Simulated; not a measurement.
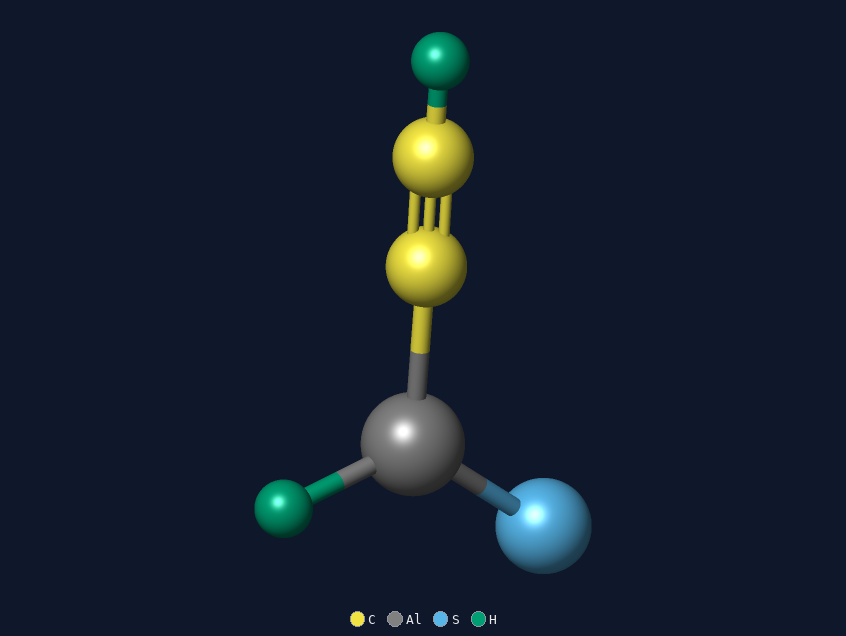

Charge −1, singlet. The geometry was computed by an optimisation with PBE0-D4/def2-TZVPD. No frequency run is at hand to confirm it as a minimum. Properties computed with RHF-CCSD(T), frozen core/def2-TZVPPD.

What does the calculation give?

The species is C2H2AlS(-) (`C#[C][AlH][S-]`).
- T1 diagnostic: 0.015

The CCSD(T)/def2-TZVPPD run behind this (6 atoms in its input) took 20 s of wall time on 2 threads of Intel Xeon 6975P-C. The host was shared, so the time is rough. The program was a development build.
